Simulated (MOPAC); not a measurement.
## Run report: C2H6F2GeO, frequency calculation (part 3 of 3)

Continued. System: C2H6F2GeO, SMILES CC[O][GeH]([F])[F]. Method: PM6-D3H4, closed shell, dispersion D3H4 (MOPAC 23.2.5). The geometry was optimised with PM6-D3H4.

Geometry of the input (Å):
```
C  -0.6239  -1.1289  0.6605
C  0.7277  -0.5915  0.2101
O  0.7087  0.8146  0.0039
Ge -0.2948  1.8011  -1.0113
F  -0.3228  0.9810  -2.5308
F  -1.9128  1.6460  -0.4267
H  -0.5092  -2.1663  1.0452
H  -1.3522  -1.1409  -0.1840
H  -1.0399  -0.4857  1.4715
H  1.0623  -1.0641  -0.7431
H  1.4955  -0.6896  1.0183
H  0.1822  3.1816  -1.0558
```

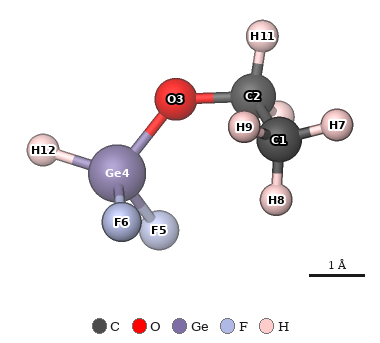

**Figure 1.** The input geometry (ball-and-stick view, seen at a tilt; atoms are numbered from 1 in the order of the input). Sticks mark near contacts.

The program's output, continued
```
 VIBRATION          1    1A           ATOM PAIR      ENERGY CONTRIBUTION    RADIAL
 FREQUENCY            31.94         C  1 -- C  2         +26.3% (999.0%)      0.0%
 TRANSITION DIPOLE   0.2279         C  1 -- H  7         +18.0% (999.0%)      3.9%
 TRAVEL (Ang.)       0.9724         C  1 -- H  8         +16.8% (999.0%)     90.5%
 REDUCED MASS        2.2328         C  1 -- H  9         +16.3% (999.0%)     70.3%
 EFFECTIVE MASS   2056.3039
 FORCE CONSTANT      0.0013

 VIBRATION          2    2A           ATOM PAIR      ENERGY CONTRIBUTION    RADIAL
 FREQUENCY           104.54         C  1 -- C  2         +20.6% (429.3%)      0.0%
 TRANSITION DIPOLE   0.2794         C  1 -- H  9         +12.5% (333.8%)     90.2%
 TRAVEL (Ang.)       0.5028         C  2 -- O  3         +12.1% (328.7%)      0.0%
 REDUCED MASS        2.5519         C  1 -- H  8         +11.4% (318.6%)     15.6%
 EFFECTIVE MASS    134.1372         C  2 -- H 11         +11.1% (315.1%)     95.4%
 FORCE CONSTANT      0.0164         C  2 -- Ge 4         +10.9% (312.0%)      0.1%

 VIBRATION          3    3A           ATOM PAIR      ENERGY CONTRIBUTION    RADIAL
 FREQUENCY           136.20         C  1 -- C  2         +22.8% (368.1%)      0.0%
 TRANSITION DIPOLE   0.7171         C  1 -- H  9         +13.5% (283.5%)     13.9%
 TRAVEL (Ang.)       0.4061         C  1 -- H  8         +12.2% (269.3%)     36.3%
 REDUCED MASS        3.0019         C  2 -- O  3         +10.7% (252.8%)      0.7%
 EFFECTIVE MASS     99.9624         C  2 -- Ge 4         +10.4% (249.0%)      7.2%
 FORCE CONSTANT      0.0328         C  1 -- H  7         +10.3% (247.5%)     90.5%

 VIBRATION          4    4A           ATOM PAIR      ENERGY CONTRIBUTION    RADIAL
 FREQUENCY           163.02         C  1 -- C  2         +16.4% (155.3%)      0.0%
 TRANSITION DIPOLE   1.0395         C  1 -- H  9         +13.2% (139.4%)     21.0%
 TRAVEL (Ang.)       0.2714         C  1 -- H  8         +12.2% (133.9%)      2.5%
 REDUCED MASS        5.6172         C  1 -- H  7         +10.1% (121.9%)     68.3%
 EFFECTIVE MASS     46.5089
 FORCE CONSTANT      0.0880

 VIBRATION          5    5A           ATOM PAIR      ENERGY CONTRIBUTION    RADIAL
 FREQUENCY           182.05         C  1 -- H  9         +15.6% (133.4%)      0.1%
 TRANSITION DIPOLE   0.7135         C  1 -- H  7         +14.7% (129.8%)      0.4%
 TRAVEL (Ang.)       0.2967         C  1 -- H  8         +13.9% (126.0%)      1.4%
 REDUCED MASS        4.2088         C  2 -- Ge 4          +9.1% (101.8%)      2.4%
 EFFECTIVE MASS     39.2448
 FORCE CONSTANT      0.0822

 VIBRATION          6    6A           ATOM PAIR      ENERGY CONTRIBUTION    RADIAL
 FREQUENCY           198.10         C  1 -- H  7         +28.8% (276.9%)      3.0%
 TRANSITION DIPOLE   0.2334         C  1 -- H  8         +27.4% (270.1%)      0.5%
 TRAVEL (Ang.)       0.8909         C  1 -- H  9         +25.8% (262.1%)      0.9%
 REDUCED MASS        0.4289         C  1 -- C  2          +4.3% (106.6%)      0.0%
 EFFECTIVE MASS     17.3842
 FORCE CONSTANT      0.0099

 VIBRATION          7    7A           ATOM PAIR      ENERGY CONTRIBUTION    RADIAL
 FREQUENCY           246.52         C  1 -- C  2         +13.8% (142.4%)      0.0%
 TRANSITION DIPOLE   1.0775         C  2 -- O  3         +12.1% (133.2%)      0.3%
 TRAVEL (Ang.)       0.1995         C  2 -- Ge 4         +11.4% (129.4%)     81.6%
 REDUCED MASS        6.8706         C  1 -- H  9          +9.7% (119.0%)      9.3%
 EFFECTIVE MASS     58.3001
 FORCE CONSTANT      0.2460

 VIBRATION          8    8A           ATOM PAIR      ENERGY CONTRIBUTION    RADIAL
 FREQUENCY           445.71         C  1 -- C  2         +17.7% (118.3%)      0.6%
 TRANSITION DIPOLE   0.6774         C  2 -- O  3         +14.1% (105.7%)      1.0%
 TRAVEL (Ang.)       0.2135         C  1 -- H  9         +11.4% ( 94.8%)     12.3%
 REDUCED MASS        3.3197         C  1 -- H  8         +11.0% ( 93.3%)      1.2%
 EFFECTIVE MASS     18.8919         C  1 -- H  7         +10.7% ( 92.0%)     32.4%
 FORCE CONSTANT      0.3886         C  2 -- Ge 4         +10.4% ( 90.7%)     68.1%

 VIBRATION          9    9A           ATOM PAIR      ENERGY CONTRIBUTION    RADIAL
 FREQUENCY           585.50         O  3 -- Ge 4         +19.6% ( 93.5%)     99.1%
 TRANSITION DIPOLE   1.3713         C  2 -- O  3         +18.3% ( 90.4%)     13.9%
 TRAVEL (Ang.)       0.1389         C  2 -- Ge 4         +14.8% ( 81.2%)     99.9%
 REDUCED MASS        5.9723         C  2 -- H 11         +13.3% ( 77.1%)     50.9%
 EFFECTIVE MASS     24.7693         C  1 -- C  2         +12.2% ( 73.8%)      0.3%
 FORCE CONSTANT      1.2063         C  2 -- H 10         +11.6% ( 71.9%)      4.8%

 VIBRATION         10   10A           ATOM PAIR      ENERGY CONTRIBUTION    RADIAL
 FREQUENCY           605.85         Ge 4 -- H 12         +54.9% ( 85.5%)      0.3%
 TRANSITION DIPOLE   1.1262         Ge 4 -- F  5         +25.5% ( 58.3%)     95.0%
 TRAVEL (Ang.)       0.2005         Ge 4 -- F  6          +5.6% ( 27.3%)     27.8%
 REDUCED MASS        2.7685         O  3 -- Ge 4          +5.5% ( 27.2%)     25.5%
 EFFECTIVE MASS     13.5604
 FORCE CONSTANT      0.5987

 VIBRATION         11   11A           ATOM PAIR      ENERGY CONTRIBUTION    RADIAL
 FREQUENCY           607.94         Ge 4 -- H 12         +52.6% ( 84.1%)      0.4%
 TRANSITION DIPOLE   1.2057         Ge 4 -- F  6         +27.4% ( 60.7%)     94.3%
 TRAVEL (Ang.)       0.1923         O  3 -- Ge 4          +7.9% ( 32.5%)     45.2%
 REDUCED MASS        2.9979         Ge 4 -- F  5          +3.8% ( 22.5%)      0.8%
 EFFECTIVE MASS     14.2356
 FORCE CONSTANT      0.6528

 VIBRATION         12   12A           ATOM PAIR      ENERGY CONTRIBUTION    RADIAL
 FREQUENCY           651.86         Ge 4 -- F  5         +37.8% ( 65.1%)     92.5%
 TRANSITION DIPOLE   0.6820         Ge 4 -- F  6         +26.4% ( 54.5%)     85.9%
 TRAVEL (Ang.)       0.1480         Ge 4 -- H 12         +19.3% ( 46.5%)     35.3%
 REDUCED MASS        4.7200         C  2 -- Ge 4          +4.6% ( 22.8%)     13.1%
 EFFECTIVE MASS     18.6223
 FORCE CONSTANT      1.1817

 VIBRATION         13   13A           ATOM PAIR      ENERGY CONTRIBUTION    RADIAL
 FREQUENCY           677.37         Ge 4 -- H 12         +34.6% ( 57.4%)      0.0%
 TRANSITION DIPOLE   0.3847         Ge 4 -- F  6         +33.1% ( 56.2%)     97.4%
 TRAVEL (Ang.)       0.1742         Ge 4 -- F  5         +27.1% ( 50.9%)     94.9%
 REDUCED MASS        3.2806         C  2 -- Ge 4          +2.3% ( 14.9%)      3.7%
 EFFECTIVE MASS     15.1252
 FORCE CONSTANT      0.8868

 VIBRATION         14   14A           ATOM PAIR      ENERGY CONTRIBUTION    RADIAL
 FREQUENCY           851.33         C  2 -- H 11         +25.3% ( 74.5%)      9.2%
 TRANSITION DIPOLE   0.3166         C  2 -- H 10         +23.8% ( 72.3%)      9.3%
 TRAVEL (Ang.)       0.5335         C  1 -- H  8         +17.7% ( 62.3%)      3.8%
 REDUCED MASS        0.2783         C  1 -- H  9         +14.4% ( 56.2%)      3.7%
 EFFECTIVE MASS      2.3374
 FORCE CONSTANT      0.1188

 VIBRATION         15   15A           ATOM PAIR      ENERGY CONTRIBUTION    RADIAL
 FREQUENCY           967.49         C  1 -- H  7         +31.9% ( 79.5%)     22.9%
 TRANSITION DIPOLE   0.3731         C  1 -- H  9         +17.7% ( 59.2%)      3.8%
 TRAVEL (Ang.)       0.2298         C  2 -- O  3         +13.1% ( 50.9%)     94.6%
 REDUCED MASS        1.3198         C  1 -- H  8         +12.9% ( 50.5%)      0.4%
 EFFECTIVE MASS      6.9598
 FORCE CONSTANT      0.7279

 VIBRATION         16   16A           ATOM PAIR      ENERGY CONTRIBUTION    RADIAL
 FREQUENCY          1095.06         C  1 -- C  2         +16.0% ( 56.7%)      1.5%
 TRANSITION DIPOLE   0.3950         C  1 -- H  8         +15.8% ( 56.3%)     13.1%
 TRAVEL (Ang.)       0.2498         C  2 -- H 11         +15.7% ( 56.1%)     19.1%
 REDUCED MASS        0.9865         C  2 -- H 10         +15.0% ( 55.0%)     25.8%
 EFFECTIVE MASS      4.9963         C  1 -- H  9         +12.2% ( 49.5%)     16.3%
 FORCE CONSTANT      0.6970

 VIBRATION         17   17A           ATOM PAIR      ENERGY CONTRIBUTION    RADIAL
 FREQUENCY          1133.18         C  1 -- C  2         +24.4% ( 78.9%)     63.1%
 TRANSITION DIPOLE   1.1668         C  2 -- O  3         +15.8% ( 63.5%)     47.3%
 TRAVEL (Ang.)       0.1538         C  2 -- Ge 4         +10.6% ( 51.9%)     38.5%
 REDUCED MASS        2.5146         C  2 -- H 11         +10.5% ( 51.7%)     30.6%
 EFFECTIVE MASS      9.6899         C  1 -- H  7         +10.4% ( 51.4%)      0.4%
 FORCE CONSTANT      1.9025

 VIBRATION         18   18A           ATOM PAIR      ENERGY CONTRIBUTION    RADIAL
 FREQUENCY          1152.31         C  2 -- H 10         +36.0% ( 68.8%)      0.3%
 TRANSITION DIPOLE   0.3005         C  2 -- H 11         +34.7% ( 67.6%)      1.2%
 TRAVEL (Ang.)       0.3652         C  1 -- C  2          +9.2% ( 34.8%)     92.3%
 REDUCED MASS        0.4388         C  1 -- H  8          +4.5% ( 24.3%)      1.4%
 EFFECTIVE MASS      2.6022
 FORCE CONSTANT      0.3433

 VIBRATION         19   19A           ATOM PAIR      ENERGY CONTRIBUTION    RADIAL
 FREQUENCY          1174.97         C  2 -- O  3         +24.2% ( 80.0%)     95.6%
 TRANSITION DIPOLE   2.5398         C  1 -- C  2         +20.2% ( 73.1%)     68.6%
 TRAVEL (Ang.)       0.1236         C  2 -- H 11         +13.2% ( 59.0%)      0.2%
 REDUCED MASS        3.7577         C  2 -- H 10         +12.7% ( 58.0%)      0.2%
 EFFECTIVE MASS     11.1319         C  2 -- Ge 4         +12.2% ( 56.8%)     47.2%
 FORCE CONSTANT      3.0565

 VIBRATION         20   20A           ATOM PAIR      ENERGY CONTRIBUTION    RADIAL
 FREQUENCY          1322.49         C  2 -- H 10         +39.6% ( 68.3%)      0.6%
 TRANSITION DIPOLE   0.2314         C  2 -- H 11         +37.6% ( 66.5%)      0.8%
 TRAVEL (Ang.)       0.3055         C  1 -- C  2          +7.0% ( 28.7%)     82.9%
 REDUCED MASS        0.5462         C  2 -- Ge 4          +6.2% ( 27.1%)     17.6%
 EFFECTIVE MASS      2.4219
 FORCE CONSTANT      0.5628

 VIBRATION         21   21A           ATOM PAIR      ENERGY CONTRIBUTION    RADIAL
 FREQUENCY          1342.58         C  1 -- H  7         +43.1% ( 57.3%)      0.8%
 TRANSITION DIPOLE   0.5581         C  1 -- H  9         +35.7% ( 52.2%)      3.9%
 TRAVEL (Ang.)       0.3645         C  1 -- H  8          +9.3% ( 26.6%)     49.6%
 REDUCED MASS        0.3781         C  1 -- C  2          +4.4% ( 18.3%)      1.2%
 EFFECTIVE MASS      1.5590
 FORCE CONSTANT      0.4015

 VIBRATION         22   22A           ATOM PAIR      ENERGY CONTRIBUTION    RADIAL
 FREQUENCY          1353.28         C  1 -- H  8         +34.1% ( 51.9%)      0.0%
 TRANSITION DIPOLE   0.5493         C  2 -- H 10         +17.1% ( 36.7%)      2.1%
 TRAVEL (Ang.)       0.4541         C  2 -- H 11         +15.7% ( 35.2%)      2.2%
 REDUCED MASS        0.2416         C  1 -- H  9         +15.2% ( 34.6%)     12.4%
 EFFECTIVE MASS      1.5443         C  1 -- H  7         +10.7% ( 29.1%)     11.4%
 FORCE CONSTANT      0.2607

 VIBRATION         23   23A           ATOM PAIR      ENERGY CONTRIBUTION    RADIAL
 FREQUENCY          1361.02         C  2 -- H 10         +27.6% ( 48.1%)      2.1%
 TRANSITION DIPOLE   0.3893         C  2 -- H 11         +24.7% ( 45.5%)      2.4%
 TRAVEL (Ang.)       0.4402         C  1 -- H  8         +18.0% ( 38.8%)      2.3%
 REDUCED MASS        0.2556         C  1 -- H  9         +16.4% ( 37.1%)      3.5%
 EFFECTIVE MASS      1.7340
 FORCE CONSTANT      0.2790

 VIBRATION         24   24A           ATOM PAIR      ENERGY CONTRIBUTION    RADIAL
 FREQUENCY          1397.63         C  1 -- H  8         +33.2% ( 58.3%)      2.1%
 TRANSITION DIPOLE   0.7893         C  1 -- H  7         +31.6% ( 56.9%)      2.9%
 TRAVEL (Ang.)       0.2933         C  1 -- H  9         +26.7% ( 52.3%)      1.2%
 REDUCED MASS        0.5608         C  1 -- C  2          +7.7% ( 28.0%)     99.8%
 EFFECTIVE MASS      2.3290
 FORCE CONSTANT      0.6454

 VIBRATION         25   25A           ATOM PAIR      ENERGY CONTRIBUTION    RADIAL
 FREQUENCY          2459.17         Ge 4 -- H 12         +99.9% (100.0%)    100.0%
 TRANSITION DIPOLE   0.0682
 TRAVEL (Ang.)       0.1661
 REDUCED MASS        0.9939
 EFFECTIVE MASS      1.1982
 FORCE CONSTANT      3.5412

 VIBRATION         26   26A           ATOM PAIR      ENERGY CONTRIBUTION    RADIAL
 FREQUENCY          2628.88         C  2 -- H 10         +45.9% ( 71.1%)     98.5%
 TRANSITION DIPOLE   0.1767         C  2 -- H 11         +40.6% ( 66.8%)     98.1%
 TRAVEL (Ang.)       0.2515         C  1 -- H  8          +6.5% ( 26.7%)     99.1%
 REDUCED MASS        0.4056         C  1 -- H  9          +4.1% ( 21.3%)     96.9%
 EFFECTIVE MASS      1.4565
 FORCE CONSTANT      1.6517

 VIBRATION         27   27A           ATOM PAIR      ENERGY CONTRIBUTION    RADIAL
 FREQUENCY          2666.91         C  1 -- H  8         +56.2% ( 77.7%)     99.2%
 TRANSITION DIPOLE   0.8088         C  1 -- H  9         +26.5% ( 53.4%)     94.4%
 TRAVEL (Ang.)       0.2494         C  2 -- H 10          +6.0% ( 25.5%)     98.4%
 REDUCED MASS        0.4066         C  1 -- H  7          +5.8% ( 25.0%)     68.8%
 EFFECTIVE MASS      1.4606
 FORCE CONSTANT      1.7038

 VIBRATION         28   28A           ATOM PAIR      ENERGY CONTRIBUTION    RADIAL
 FREQUENCY          2670.96         C  1 -- H  7         +58.5% ( 79.4%)     99.1%
 TRANSITION DIPOLE   0.6445         C  1 -- H  9         +35.7% ( 62.0%)     96.1%
 TRAVEL (Ang.)       0.2284         C  1 -- H  8          +4.3% ( 21.6%)     57.4%
 REDUCED MASS        0.4841         C  1 -- C  2          +0.9% (  9.8%)      0.1%
 EFFECTIVE MASS      1.4438
 FORCE CONSTANT      2.0348

 VIBRATION         29   29A           ATOM PAIR      ENERGY CONTRIBUTION    RADIAL
 FREQUENCY          2742.44         C  2 -- H 11         +52.8% ( 70.8%)     97.9%
 TRANSITION DIPOLE   0.3542         C  2 -- H 10         +45.4% ( 65.7%)     97.5%
 TRAVEL (Ang.)       0.2262         C  1 -- H  7          +0.5% (  7.0%)     94.0%
 REDUCED MASS        0.4803         C  2 -- Ge 4          +0.4% (  6.2%)     40.7%
 EFFECTIVE MASS      1.1879
 FORCE CONSTANT      2.1285

 VIBRATION         30   30A           ATOM PAIR      ENERGY CONTRIBUTION    RADIAL
 FREQUENCY          2853.34         C  1 -- H  7         +34.5% ( 55.2%)     97.6%
 TRANSITION DIPOLE   0.4085         C  1 -- H  9         +33.0% ( 54.0%)     97.5%
 TRAVEL (Ang.)       0.2686         C  1 -- H  8         +32.2% ( 53.4%)     97.6%
 REDUCED MASS        0.3276         C  1 -- C  2          +0.2% (  4.1%)     99.9%
 EFFECTIVE MASS      1.1037
 FORCE CONSTANT      1.5715

      SYMMETRY NUMBER FOR POINT-GROUP C1  =  1

          SYSTEM IS A GROUND STATE

 CC[O][GeH]([F])[F]
 C2H6F2GeO

          MOLECULE IS NOT LINEAR

          THERE ARE 30 GENUINE VIBRATIONS IN THIS SYSTEM
          THIS THERMODYNAMICS CALCULATION IS LIMITED TO
          MOLECULES WHICH HAVE NO INTERNAL ROTATIONS

                    CALCULATED THERMODYNAMIC PROPERTIES
                                          *
   TEMP. (K)   PARTITION FUNCTION   H.O.F.    ENTHALPY  HEAT CAPACITY ENTROPY
                                   KCAL/MOL   CAL/MOLE    CAL/K/MOL  CAL/K/MOL

 298.00  VIB.     0.4113D+03                  3619.8090    22.0690    24.1086
         ROT.     0.2773D+06                   888.2803     2.9808    27.8863
         INT.     0.1141D+09                  4508.0893    25.0498    51.9948
         TRA.     0.1896D+28                  1480.4672     4.9680    41.0538
         TOT.                     -197.770    5988.5564    30.0178    93.0486

 200.00  VIB.     0.5147D+02                  1747.5428    16.0925    16.5692
         ROT.     0.1525D+06                   596.1613     2.9808    26.6976
         INT.     0.7848D+07                  2343.7041    19.0733    43.2668
         TRA.     0.1042D+28                   993.6021     4.9680    39.0727
         TOT.                     -200.422    3337.3062    24.0413    82.3395

 400.00  VIB.     0.3140D+04                  6165.3790    27.7034    31.4143
         ROT.     0.4313D+06                  1192.3226     2.9808    28.7637
         INT.     0.1354D+10                  7357.7016    30.6842    60.1781
         TRA.     0.2948D+28                  1987.2043     4.9680    42.5162
         TOT.                     -194.414    9344.9058    35.6523   102.6943

 600.00  VIB.     0.1265D+06                 12606.4408    36.1665    44.3565
         ROT.     0.7923D+06                  1788.4838     2.9808    29.9724
         INT.     0.1002D+12                 14394.9246    39.1473    74.3289
         TRA.     0.5416D+28                  2980.8064     4.9680    44.5306
         TOT.                     -186.383   17375.7310    44.1153   118.8595

   *: NOTE: HEATS OF FORMATION ARE RELATIVE TO THE
            ELEMENTS IN THEIR STANDARD STATE AT 298K
              (=  Standard Enthalpy of Formation).

            Hvib:  Zero-point energy is not included.
                   frequencies of less than zero cm-1 are not included.
            Hrot = (3/2)RT
            Htra = (3/2)RT + pV = (5/2)RT

            Heat capacity is Cp, not Cv

           FORCE CONSTANT IN CARTESIAN COORDINATES (Millidynes/A)

    ATOM   CHEMICAL       X               Y               Z
   NUMBER   SYMBOL  FORCE CONSTANT  FORCE CONSTANT  FORCE CONSTANT

      1       C        7.132652        6.413383        6.235572
      2       C        7.112997        6.464710        6.480691
      3       O        1.577654        6.902861        1.991009
      4      Ge        5.164468        5.778034        4.823355
      5       F        0.192234        0.779869        3.137543
      6       F        3.519836        0.435974        0.178934
      7       H        1.137787        3.580294        0.782987
      8       H        1.194855        0.896443        3.453741
      9       H        1.142910        2.110128        2.266433
     10       H        1.216616        1.574388        2.789766
     11       H        1.184011        1.287304        3.104963
     12       H        1.561006        2.092732        0.343408

 *                    *
 * JOB ENDED NORMALLY *
 *                    *

 TOTAL JOB TIME:             0.30 SECONDS

 == MOPAC DONE ==
```

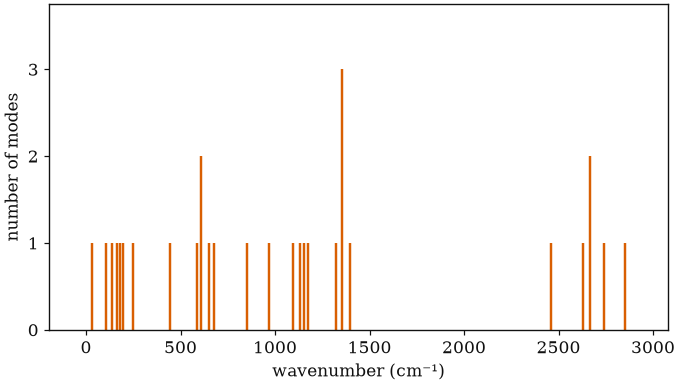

**Figure 2.** Harmonic vibrational wavenumbers from the force constants; neighbouring modes closer than 13 cm⁻¹ are counted in one stick. 30 modes from 32 to 2853 cm⁻¹, none imaginary.

Results in brief

| quantity | value |
| --- | --- |
| outcome | converged |
| heat of formation | −197.77 kcal/mol |
| basis functions | 30 |
| zero-point energy | 0.077024 hartree |
| wavenumbers, lowest and highest | 32 and 2853 cm⁻¹ |
| hardware | 1 thread of AMD EPYC (Zen 3), 128 GiB of memory available, shared host |
| peak memory | 0.071 GiB |

Notes

MOPAC's energies along a path are heats of formation.
